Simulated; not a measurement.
# CaScBe2: one candidate structure

Aim: relax CaScBe2 from this start, MAX phase (211) type (P6_3/mmc, No. 194), and see where it ends.

Computed with an electronic-structure code (DFT PBE, scalar-relativistic, plane waves, PAW, unless a step's input says otherwise).

### Step 1. The structure to begin with

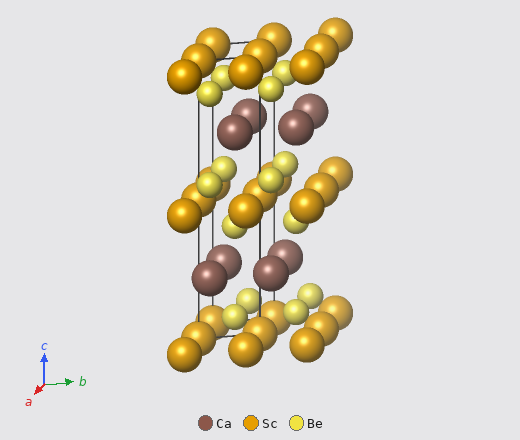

Start, viewed slightly off an axis; calcium brown, scandium amber, beryllium yellow. 2×2×1 cells are drawn. Atoms on the faces are drawn again on the opposite ones.

Coordinates:

```cif
data_structure
_symmetry_space_group_name_H-M 'P6_3/mmc'
_symmetry_Int_Tables_number 194
_cell_length_a 3.1185
_cell_length_b 3.1185
_cell_length_c 13.9571
_cell_angle_alpha 90.000
_cell_angle_beta 90.000
_cell_angle_gamma 120.000
_cell_volume 117.55
loop_
_atom_site_label
_atom_site_type_symbol
_atom_site_symmetry_multiplicity
_atom_site_Wyckoff_symbol
_atom_site_fract_x
_atom_site_fract_y
_atom_site_fract_z
_atom_site_occupancy
Ca1 Ca 2 d 0.33333 0.66667 0.75000 1
Sc1 Sc 2 a 0.00000 0.00000 0.50000 1
Be1 Be 4 f 0.33333 0.66667 0.41400 1
```

### Step 2. Quick check of gap, pressure and forces

input.yaml reads:

```yaml
crystal:
  lattice:
    - [3.1185373424, 0.0, 0.0]
    - [-1.5592686712, 2.7007325611, 0.0]
    - [0.0, 0.0, 13.9570902036]
  atoms:
    - { symbol: Ca, position: [0.3333333333, 0.6666666667, 0.75] }
    - { symbol: Ca, position: [0.6666666667, 0.3333333333, 0.25] }
    - { symbol: Sc, position: [0.0, 0.0, 0.5] }
    - { symbol: Sc, position: [0.0, 0.0, 0.0] }
    - { symbol: Be, position: [0.3333333333, 0.6666666667, 0.414] }
    - { symbol: Be, position: [0.6666666667, 0.3333333333, 0.914] }
    - { symbol: Be, position: [0.6666666667, 0.3333333333, 0.586] }
    - { symbol: Be, position: [0.3333333333, 0.6666666667, 0.086] }
basis:
  ecutwfc: 420
kpoints:
  mp_grid: { grid: [6, 6, 2] }
hamiltonian:
  xc: pbe
scf:
  occupations: { method: gaussian, width: 0.1 }
  lower_state_search: "off"
output:
  forces: true
  stress: true
  eigenvalues: true
```

Launch:

```console
$ dft run input.yaml --threads 1 --pin off --max-ram 2560MiB --backend cpu --events-out ev --progress --plain --runs-dir out
```

Log, shortened:

```text
[...]
SCF converged after 7 iterations
Free energy (F): -8264.400247 eV
[...]
E sigma→0 (E₀):  -8264.378605 eV
Entropy (-TS):   -0.043282 eV (-5.410 meV/atom)
Fermi energy:    9.742951 eV
[...]
--- Forces (eV/Å), atoms counted from 1 ---
  atom   1  Ca     0.00000000     0.00000000    -0.00000000
  atom   2  Ca    -0.00000000    -0.00000000     0.00000000
  atom   3  Sc     0.00000000     0.00000000     0.00000000
  atom   4  Sc     0.00000000    -0.00000000     0.00000000
  atom   5  Be     0.00000000     0.00000000    -3.93530602
  atom   6  Be    -0.00000000    -0.00000000    -3.93530602
  atom   7  Be    -0.00000000    -0.00000000     3.93530602
  atom   8  Be     0.00000000     0.00000000     3.93530602
[...]
--- Stress (GPa, compression-positive) ---
       43.406332       0.000000       0.000000
        0.000000      43.406332      -0.000000
        0.000000      -0.000000      23.755159
  P = ⅓ Tr σ = 36.8559 GPa (368.559 kbar)
--- Band table (eV; the first three rows and the last of 14) ---
[...]
```

Wall time 3.9 s (1 thread of Arm Neoverse V1, shared host); peak memory 0.38 GiB.

From the probe: pressure 36.9 GPa, largest force 3.94 eV/Å, gap on this mesh none (metal). With stress or forces this large, a rough relaxation on a coarse mesh goes ahead of the careful one.

### Step 3. A loose first relaxation

input.yaml: that of step 2 with these lines changed.

```diff
@@ -27 +27,6 @@
   eigenvalues: true
+relax:
+  adjacent_minimum: "off"
+  f_tol: 0.04
+  max_steps: 70
+  cell: { stress_tol: 0.4 }
```

Launch:

```console
$ dft run input.yaml --threads 1 --pin off --max-ram 2560MiB --backend cpu --events-out ev --progress --plain --runs-dir out
```

Log:

```text
Warning: RAYON_NUM_THREADS=1 ignored (pool sized by the plan → 1); use --threads N
Engine: dft, aarch64-unknown-linux-gnu
Pseudopotentials: kind: paw
Pseudopotential: Ca, paw, valence charge 10, recommended cutoff 420 eV (normal), Ca.paw
Pseudopotential: Sc, paw, valence charge 11, recommended cutoff 420 eV (normal), Sc.paw
Pseudopotential: Be, paw, valence charge 2, recommended cutoff 420 eV (normal), Be.paw
Functional definition: PBE
  parameter kappa = 0.804
  parameter beta = 0.06672455060314922
  exchange = pbe_x(kappa = kappa, mu = beta*pi^2/3)
  correlation = pbe_c(beta = beta)
Crystal: 8 atoms, lattice volume = 117.551 Å³
Basis set: ecut = 420 eV, 2279 PW (Γ), exchange–correlation on 48×48×192 points (8 copies of the dense FFT grid, shifted against one another)
Bands: 33, of which v1, the nominal top of the filled ones, is band 25 counted from 1 (24 counted from 0)
Symmetry: 24 space group operations
Space group: P63/mmc (ITA 194), of the structure as read, at distance tolerance 4.9e-5 Å
k-points: 14 of 72
Non-local potential: Ca, projectors of the file, l = 0: 3, l = 1: 2, l = 2: 2
Non-local potential: Sc, projectors of the file, l = 0: 3, l = 1: 2, l = 2: 3, l = 3: 1
Non-local potential: Be, projectors of the file, l = 0: 2, l = 1: 2, l = 2: 1
PAW form: soft (Blöchl's): semilocal exchange-correlation on the pseudo side does not see the compensation charge
PAW one-centre angular grid: Ca, 110 points (default); XC on 64 Gauss nodes
PAW one-centre angular grid: Sc, 590 points (default); XC on 64 Gauss nodes
PAW one-centre angular grid: Be, 110 points (default); XC on 64 Gauss nodes
Initial density: superposition of atomic densities (neutral atoms: chi_scale 0, normalization atom), corrected by the library's trained network
Initial wavefunctions: pseudopotential atomic-orbital guess
Functional: x = pbe(κ = 0.804, μ = 0.2195149727645171), c = pbe(β = 0.06672455060314922)
SCF iter   1: F=—  HF=-8264.478489 eV  |F-HF|=—  |Δ(HF+E_count)|=         —  Δρ=1.20e-2  dr2=1.34e0  ethr=1.77e-3  ⟨swp⟩=7.4  Hψ=2313  notcnv=0
preconditioner: auto → Kerker (q_TF=auto, 2.366 Å⁻¹)  [metal: Δε(μ)=0.060 eV  Ē_g=3.590 eV  σ=0.100 eV  W_gap=0.33  n_scr=16 (ndim 8)  ℏωp=14.5 eV  f_vac=0.000  D(μ)=6.54/eV (n_scr^D=68)]
SCF iter   2: F=—  HF=-8264.402803 eV  |F-HF|=—  |Δ(HF+E_count)|=   7.57e-2  Δρ=3.97e-3  dr2=2.96e-2  ethr=1.77e-3  ⟨swp⟩=1.6  Hψ=593  notcnv=0  defer=25
SCF iter   3: F=—  HF=-8264.400974 eV  |F-HF|=—  |Δ(HF+E_count)|=   1.83e-3  Δρ=2.23e-3  dr2=5.54e-3  ethr=5.93e-5  ⟨swp⟩=1.1  Hψ=433  notcnv=0  defer=30
SCF iter   4: F=—  HF=-8264.400377 eV  |F-HF|=—  |Δ(HF+E_count)|=   5.96e-4  Δρ=2.97e-4  dr2=1.28e-4  ethr=1.11e-5  ⟨swp⟩=2.2  Hψ=600  notcnv=0  defer=30
SCF iter   5: F=—  HF=-8264.400370 eV  |F-HF|=—  |Δ(HF+E_count)|=   7.14e-6  Δρ=6.31e-5  dr2=3.28e-6  ethr=2.55e-7  ⟨swp⟩=2.1  Hψ=537  notcnv=0  defer=30
SCF iter   6: F=—  HF=-8264.400247 eV  |F-HF|=—  |Δ(HF+E_count)|=   1.24e-4  Δρ=1.39e-5  dr2=5.94e-7  ethr=6.55e-9  ⟨swp⟩=2.2  Hψ=606  notcnv=0  defer=29
SCF iter   7: F=-8264.400247 eV  HF=-8264.400247 eV  |F-HF|=4.16e-9  |Δ(HF+E_count)|=   5.27e-8  Δρ=3.01e-6  dr2=1.50e-8  ethr=2.00e-10  ⟨swp⟩=7.4  Hψ=1954  notcnv=0
SCF 1 converged in 7 iterations: F = -8264.400247 eV  dr2 = 1.50e-8
relax step   1: F+E_penalty+E_count = -8264.40024655 eV  Δ(F+E_penalty+E_count) = +0.000e0 eV  max|allowed force component| = 3.935e0 eV/Å  Δτ_max = 0.0000 Å  P = +36.856 GPa  Ω = 117.551 Å³  (7 SCF iters, dr2 threshold 1.00e-7 eV, accepted)
Crystal: 8 atoms, lattice volume = 131.145 Å³
Basis set: ecut = 420 eV, 2627 PW (Γ), exchange–correlation on 48×48×192 points (8 copies of the dense FFT grid, shifted against one another)
Initial density: handed on by an earlier stage of this run
Initial wavefunctions: those handed on with the density
SCF iter   1: F=—  HF=-8268.608698 eV  |F-HF|=—  |Δ(HF+E_count)|=         —  Δρ=1.74e-2  dr2=2.85e0  ethr=3.10e-3  ⟨swp⟩=7.2  Hψ=1916  notcnv=0
preconditioner: auto → Kerker (q_TF=auto, 2.323 Å⁻¹)  [metal: Δε(μ)=0.012 eV  Ē_g=3.384 eV  σ=0.100 eV  W_gap=0.07  n_scr=28 (ndim 8)  ℏωp=13.8 eV  f_vac=0.000  D(μ)=6.25/eV (n_scr^D=66)]
SCF iter   2: F=—  HF=-8268.374448 eV  |F-HF|=—  |Δ(HF+E_count)|=   2.34e-1  Δρ=5.98e-3  dr2=2.81e-1  ethr=3.10e-3  ⟨swp⟩=2.0  Hψ=637  notcnv=0  defer=31
SCF iter   3: F=—  HF=-8268.338102 eV  |F-HF|=—  |Δ(HF+E_count)|=   3.63e-2  Δρ=2.35e-3  dr2=2.95e-2  ethr=5.61e-4  ⟨swp⟩=1.6  Hψ=457  notcnv=0  defer=34
SCF iter   4: F=—  HF=-8268.332973 eV  |F-HF|=—  |Δ(HF+E_count)|=   5.13e-3  Δρ=5.66e-4  dr2=4.91e-4  ethr=5.91e-5  ⟨swp⟩=1.9  Hψ=503  notcnv=0  defer=34
SCF iter   5: F=—  HF=-8268.333090 eV  |F-HF|=—  |Δ(HF+E_count)|=   1.17e-4  Δρ=1.66e-4  dr2=7.12e-5  ethr=9.82e-7  ⟨swp⟩=2.1  Hψ=587  notcnv=0  defer=32
SCF iter   6: F=—  HF=-8268.333082 eV  |F-HF|=—  |Δ(HF+E_count)|=   7.96e-6  Δρ=3.35e-5  dr2=2.56e-6  ethr=1.42e-7  ⟨swp⟩=2.1  Hψ=558  notcnv=0  defer=32
SCF iter   7: F=-8268.333081 eV  HF=-8268.333081 eV  |F-HF|=1.82e-7  |Δ(HF+E_count)|=   3.55e-7  Δρ=1.03e-5  dr2=2.60e-7  ethr=1.60e-9  ⟨swp⟩=9.2  Hψ=1993  notcnv=0
the search or the solves at the SCF's close seem to have found levels that the self-consistency loop had missed (the run counts 1). By its estimate they hold under 1e-12 electrons; where the run keeps them, the occupations were computed again with them
SCF 2 converged in 7 iterations: F = -8268.333081 eV  dr2 = 2.60e-7
relax step   2: F+E_penalty+E_count = -8268.33308106 eV  Δ(F+E_penalty+E_count) = -3.933e0 eV  max|allowed force component| = 2.558e0 eV/Å  Δτ_max = 0.0963 Å  P = +21.627 GPa  Ω = 131.145 Å³  energy of the carried Pulay correction = -2.427e-3 eV  (7 SCF iters, dr2 threshold 8.00e-7 eV, accepted)
Crystal: 8 atoms, lattice volume = 149.562 Å³
Basis set: ecut = 420 eV, 2905 PW (Γ), exchange–correlation on 48×48×192 points (8 copies of the dense FFT grid, shifted against one another)
SCF iter   1: F=—  HF=-8271.769371 eV  |F-HF|=—  |Δ(HF+E_count)|=         —  Δρ=2.48e-2  dr2=7.88e0  ethr=3.10e-3  ⟨swp⟩=7.6  Hψ=1975  notcnv=0
preconditioner: auto → Kerker (q_TF=auto, 2.273 Å⁻¹)  [metal: Δε(μ)=0.055 eV  Ē_g=3.271 eV  σ=0.100 eV  W_gap=0.29  n_scr=28 (ndim 8)  ℏωp=12.9 eV  f_vac=0.000  D(μ)=5.54/eV (n_scr^D=54)]
SCF iter   2: F=—  HF=-8271.201442 eV  |F-HF|=—  |Δ(HF+E_count)|=   5.68e-1  Δρ=6.59e-3  dr2=3.12e-1  ethr=3.10e-3  ⟨swp⟩=2.7  Hψ=690  notcnv=0  defer=29
SCF iter   3: F=—  HF=-8271.164580 eV  |F-HF|=—  |Δ(HF+E_count)|=   3.69e-2  Δρ=3.60e-3  dr2=5.14e-2  ethr=6.25e-4  ⟨swp⟩=2.0  Hψ=492  notcnv=0  defer=30
SCF iter   4: F=—  HF=-8271.154125 eV  |F-HF|=—  |Δ(HF+E_count)|=   1.05e-2  Δρ=7.05e-4  dr2=1.43e-3  ethr=1.03e-4  ⟨swp⟩=2.6  Hψ=764  notcnv=0  defer=30
SCF iter   5: F=—  HF=-8271.153935 eV  |F-HF|=—  |Δ(HF+E_count)|=   1.90e-4  Δρ=1.29e-4  dr2=4.46e-5  ethr=2.86e-6  ⟨swp⟩=2.0  Hψ=522  notcnv=0  defer=30
SCF iter   6: F=—  HF=-8271.154438 eV  |F-HF|=—  |Δ(HF+E_count)|=   5.03e-4  Δρ=3.33e-5  dr2=2.08e-6  ethr=8.91e-8  ⟨swp⟩=2.0  Hψ=562  notcnv=0  defer=29
SCF iter   7: F=-8271.154438 eV  HF=-8271.154438 eV  |F-HF|=1.67e-9  |Δ(HF+E_count)|=   2.87e-7  Δρ=1.06e-5  dr2=1.92e-7  ethr=1.60e-9  ⟨swp⟩=9.4  Hψ=2261  notcnv=0
the search or the solves at the SCF's close seem to have found levels that the self-consistency loop had missed (the run counts 1). By its estimate they hold under 1e-12 electrons; where the run keeps them, the occupations were computed again with them
SCF 3 converged in 7 iterations: F = -8271.154438 eV  dr2 = 1.92e-7
relax step   3: F+E_penalty+E_count = -8271.15443788 eV  Δ(F+E_penalty+E_count) = -2.821e0 eV  max|allowed force component| = 9.175e-1 eV/Å  Δτ_max = 0.1711 Å  P = +7.806 GPa  Ω = 149.562 Å³  energy of the carried Pulay correction = -5.324e-3 eV  (7 SCF iters, dr2 threshold 8.00e-7 eV, accepted)
[... 11 lines left out ...]
relax step   4: F+E_penalty+E_count = -8271.74182340 eV  Δ(F+E_penalty+E_count) = -5.874e-1 eV  max|allowed force component| = 2.474e-1 eV/Å  Δτ_max = 0.0903 Å  P = +1.803 GPa  Ω = 162.487 Å³  energy of the carried Pulay correction = -7.134e-3 eV  (7 SCF iters, dr2 threshold 8.00e-7 eV, accepted)
[... 11 lines left out ...]
relax step   5: F+E_penalty+E_count = -8271.78635515 eV  Δ(F+E_penalty+E_count) = -4.453e-2 eV  max|allowed force component| = 9.409e-3 eV/Å  Δτ_max = 0.0398 Å  P = +0.379 GPa  Ω = 166.248 Å³  energy of the carried Pulay correction = -7.630e-3 eV  (6 SCF iters, dr2 threshold 8.00e-7 eV, accepted)
[... 12 lines left out ...]
relax step   6: F+E_penalty+E_count = -8271.78966496 eV  Δ(F+E_penalty+E_count) = -3.310e-3 eV  max|allowed force component| = 2.662e-3 eV/Å  Δτ_max = 0.0045 Å  P = +0.077 GPa  Ω = 167.458 Å³  energy of the carried Pulay correction = -7.787e-3 eV  (6 SCF iters, dr2 threshold 6.85e-7 eV, accepted)
Basis set: ecut = 420 eV, 3275 PW (Γ), exchange–correlation on 48×48×216 points (8 copies of the dense FFT grid, shifted against one another)
Initial wavefunctions: pseudopotential atomic-orbital guess (no wavefunctions were taken with the density)
iter 1 solved again at ethr=3.48e-6 eV; its pass at ethr=3.10e-3 eV (dr2=1.74e-3 eV) is discarded
SCF iter   1: F=—  HF=-8271.811198 eV  |F-HF|=—  |Δ(HF+E_count)|=         —  Δρ=3.01e-4  dr2=2.38e-5  ethr=3.48e-6  ⟨swp⟩=2.3  Hψ=2952  notcnv=0
preconditioner: auto → Kerker (q_TF=auto, 2.230 Å⁻¹)  [metal: Δε(μ)=0.063 eV  Ē_g=3.118 eV  σ=0.100 eV  W_gap=0.33  n_scr=40 (ndim 8)  ℏωp=12.2 eV  f_vac=0.000  D(μ)=9.13/eV (n_scr^D=80)]
SCF iter   2: F=—  HF=-8271.811198 eV  |F-HF|=—  |Δ(HF+E_count)|=   1.55e-8  Δρ=1.55e-4  dr2=5.29e-6  ethr=4.77e-8  ⟨swp⟩=3.0  Hψ=867  notcnv=0
SCF iter   3: F=—  HF=-8271.811226 eV  |F-HF|=—  |Δ(HF+E_count)|=   2.75e-5  Δρ=1.52e-5  dr2=8.37e-8  ethr=1.06e-8  ⟨swp⟩=2.0  Hψ=790  notcnv=0
SCF iter   4: F=—  HF=-8271.811224 eV  |F-HF|=—  |Δ(HF+E_count)|=   1.18e-6  Δρ=1.53e-6  dr2=6.59e-9  ethr=1.67e-10  ⟨swp⟩=2.8  Hψ=798  notcnv=0
iter 5 did not close the SCF: its close was put off for the readings that it lacked (scf_convergence_deferred on its scf_iter line)
SCF iter   5: F=-8271.811224 eV  HF=-8271.811224 eV  |F-HF|=1.22e-9  |Δ(HF+E_count)|=  2.71e-10  Δρ=4.89e-7  dr2=1.55e-9  ethr=1.32e-11  ⟨swp⟩=1.8  Hψ=527  notcnv=0
SCF iter   6: F=-8271.811224 eV  HF=-8271.811224 eV  |F-HF|=3.64e-11  |Δ(HF+E_count)|=  1.53e-10  Δρ=1.37e-7  dr2=7.84e-11  ethr=3.10e-12  ⟨swp⟩=2.7  Hψ=1413  notcnv=0
SCF 7 converged in 6 iterations: F = -8271.811224 eV  dr2 = 7.84e-11
relax step   7: F+E_penalty+E_count = -8271.81122449 eV  Δ(F+E_penalty+E_count) = -2.156e-2 eV  max|allowed force component| = 4.413e-3 eV/Å  Δτ_max = 0.0000 Å  P = +0.273 GPa  Ω = 167.458 Å³  stress off target by 3.68e-1 GPa  SCF on the basis re-selected at this cell (its energy is not comparable with the rows above)  (6 SCF iters)
basis re-selected at this cell: Δ(F+E_penalty+E_count) = -2.156e-2 eV, ΔP = +0.196 GPa vs the last step (what re-selecting the basis moved, of the pressure what is left beyond the Pulay correction that the steps carried, after the strain that the cell walked since its last selection, with what the two solves' SCF thresholds leave and, on support functions, any second-order correction that the steps lacked; it is no measure of the basis error at this ecutwfc). The dense FFT grid was sized anew with the basis: this SCF ran on 24×24×108 points, the steps before it on 24×24×96, so part of this shift can come from that change (see relax.cell in the input reference). This SCF's stress stands 3.68e-1 GPa from its target on what of the cell is left free (relax.cell.stress_tol is 4.00e-1 GPa) and its largest allowed force component is 4.41e-3 eV/Å (relax.f_tol is 4.00e-2 eV/Å): within both
SCF converged after 6 iterations
Free energy (F): -8271.811224 eV
Harris-Foulkes:  -8271.811224 eV  (|F-HF|=3.64e-11)
Internal energy: -8271.765613 eV  (E = F + TS)
E sigma→0 (E₀):  -8271.788419 eV
Entropy (-TS):   -0.045611 eV (-5.701 meV/atom)
Fermi energy:    6.106586 eV
--- Per-component energies (eV) ---
  E_band       = -682.971797
  E_kinetic    = 1140.178186
  E_local      = -3630.033469  (includes V_loc(G=0)·N_el)
  E_nonlocal   = 314.070059
  E_hartree    = 1265.218282
  E_xc         = -552.797041
  E_vxc        = -671.557011  (∫ρ·V_xc dr)
  E_paw        = -3865.468095  (= ΣΔE_a)
  E_vpaw       = -366.066008  (= ΣTr[D̂ρ^β])
  E_aug_tail   = 0.000007  (compensation charges beyond the density's cutoff)
  E_ewald      = -2942.933541
  E_smearing   = -0.045611  (= −TS)
  E_closure    = 0.000000  (closes the sum)
  Σ components = -8271.811224   (vs F -8271.811224, Δ=0.00e0)
--- Forces (eV/Å), atoms counted from 1 ---
  atom   1  Ca     0.00000000     0.00000000    -0.00000000
  atom   2  Ca     0.00000000    -0.00000000     0.00000000
  atom   3  Sc     0.00000000     0.00000000     0.00000000
  atom   4  Sc     0.00000000     0.00000000    -0.00000000
  atom   5  Be     0.00000000    -0.00000000    -0.00441261
  atom   6  Be     0.00000000     0.00000000    -0.00441261
  atom   7  Be     0.00000000     0.00000000     0.00441261
  atom   8  Be     0.00000000    -0.00000000     0.00441261
  max |Σ_I F_I| component: 4.63e-18 eV/Å
--- Stress (GPa, compression-positive) ---
        0.368096       0.000000       0.000000
        0.000000       0.368096      -0.000000
        0.000000      -0.000000       0.084235
  P = ⅓ Tr σ = 0.2735 GPa (2.735 kbar)
--- Band table (eV; the first three rows and the last of 14) ---
  k-point 0: bands = ["-43.2599", "-43.2599", "-34.5062", "-34.5062", "-21.9419", "-21.9419", "-21.7651", "-21.7651", "-21.7651", "-21.7651", "-15.5183", "-15.5182", "-15.4158", "-15.4158", "-15.4158", "-15.4158", "0.3687", "0.7978", "1.2523", "2.4572", "3.1118", "4.8855", "5.3522", "6.8783", "7.5225", "7.5225", "7.5394", "7.5394", "8.2871", "8.6246", "8.6246", "8.6643", "8.6643"]
  k-point 1: bands = ["-43.2599", "-43.2599", "-34.5062", "-34.5062", "-21.9419", "-21.9419", "-21.7651", "-21.7651", "-21.7651", "-21.7651", "-15.5182", "-15.5182", "-15.4158", "-15.4158", "-15.4158", "-15.4158", "0.5155", "0.5155", "1.7897", "1.7897", "3.9353", "3.9353", "6.2619", "6.2619", "7.5309", "7.5309", "7.5309", "7.5309", "8.5578", "8.5578", "8.6416", "8.6416", "8.6416"]
  k-point 2: bands = ["-43.2561", "-43.2561", "-34.4966", "-34.4966", "-21.9363", "-21.9363", "-21.8023", "-21.8023", "-21.7739", "-21.7739", "-15.5040", "-15.5039", "-15.4996", "-15.4996", "-15.4347", "-15.4347", "0.8183", "1.2185", "1.6643", "2.6885", "3.6239", "5.1574", "5.5401", "6.8151", "6.9746", "7.1035", "7.6355", "7.7392", "7.7425", "8.0797", "8.4307", "8.4508", "8.4654"]
  k-point 13: bands = ["-43.2427", "-43.2427", "-34.4628", "-34.4628", "-21.9166", "-21.9166", "-21.8679", "-21.8679", "-21.8679", "-21.8679", "-15.6476", "-15.6476", "-15.6386", "-15.6386", "-15.4538", "-15.4538", "4.4153", "4.4153", "4.4882", "4.4882", "5.1976", "5.1976", "5.2041", "5.2041", "5.5116", "5.5116", "6.0338", "6.0338", "6.1627", "6.1627", "6.7574", "6.7574", "8.8790"]
--- Relaxed structure (6 steps of the walk, 6 accepted, 1 SCFs on fresh bases) ---
  F+E_penalty+E_count = -8271.81122449 eV   max|allowed force component| = 4.413e-3 eV/Å   (the final SCF, on the basis selected at the relaxed cell)
  cell:  # Å, volume = 167.4581 Å³
    - [3.515090216432652, 2.6054009307065037e-33, -6.37556933631709e-33]
    - [-1.757545108216326, 3.0441574240248173, 2.621486718533961e-33]
    - [-2.560745080398157e-32, -1.4632829030846608e-33, 15.64957572537607]
  atoms:
    - { symbol: Ca, position: [0.33333333333333337, 0.6666666666666667, 0.7499999999999999] }
    - { symbol: Ca, position: [0.6666666666666667, 0.33333333333333337, 0.24999999999999997] }
    - { symbol: Sc, position: [-1.1011373467769427e-33, 2.011204061611381e-34, 0.49999999999999994] }
    - { symbol: Sc, position: [3.743540857989723e-33, 4.2099719369095115e-34, 1.2428976603800723e-19] }
    - { symbol: Be, position: [0.33333333333333337, 0.6666666666666667, 0.3858352195011182] }
    - { symbol: Be, position: [0.6666666666666667, 0.33333333333333337, 0.8858352195011184] }
    - { symbol: Be, position: [0.6666666666666667, 0.33333333333333337, 0.6141647804988816] }
    - { symbol: Be, position: [0.33333333333333337, 0.6666666666666667, 0.11416478049888158] }
```

It took 31 s on 1 thread of Arm Neoverse V1, shared host; peak memory 0.43 GiB.

The steps of the relaxation:

| step | E - E(step 1) (eV/cell) | largest force component (eV/Å) | pressure (GPa) | volume (Å³) |
| --- | --- | --- | --- | --- |
| 1 | 0.0000 | 3.9353 | 36.86 | 117.55 |
| 2 | -3.9328 | 2.5580 | 21.63 | 131.14 |
| 3 | -6.7542 | 0.9175 | 7.81 | 149.56 |
| 4 | -7.3416 | 0.2474 | 1.80 | 162.49 |
| 5 | -7.3861 | 0.0094 | 0.38 | 166.25 |
| 6 | -7.3894 | 0.0027 | 0.08 | 167.46 |
| 7 | -7.4110 | 0.0044 | 0.27 | 167.46 |

Step 1 is the start. Step 7 repeats the geometry before it on a plane-wave basis chosen anew for that cell, so its energy need not be comparable with the rows above.

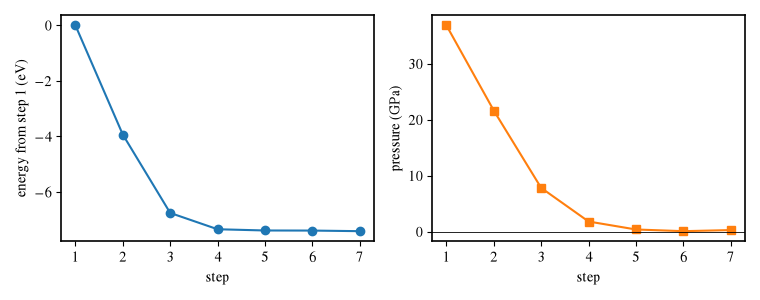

Energy and pressure along the relaxation.

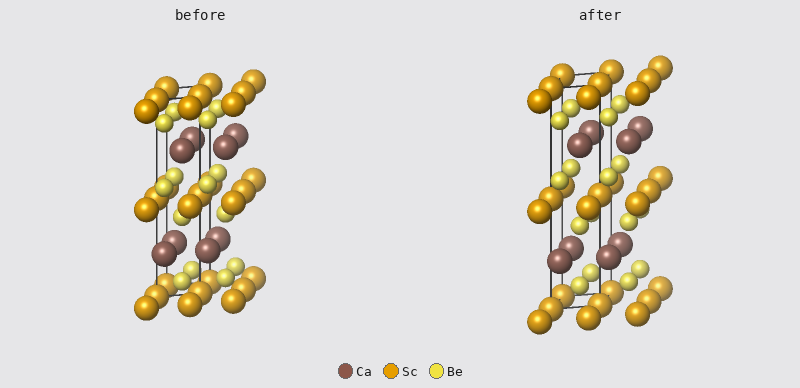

Before and after, at one scale.

|  | before | after | change |
| --- | --- | --- | --- |
| a (Å) | 3.119 | 3.515 | +12.7 % |
| b (Å) | 3.119 | 3.515 | +12.7 % |
| c (Å) | 13.957 | 15.650 | +12.1 % |
| volume (Å³/atom) | 14.69 | 20.93 | +42.5 % |
| shortest distance (Å) | 2.164 | 2.704 | +25.0 % |
| space group (0.01 Å) | P6_3/mmc | P6_3/mmc | same |

Forces and stress were held to the start's 24 operations: a distortion of lower symmetry was not tested.

(Continued in part 2 of 2.)
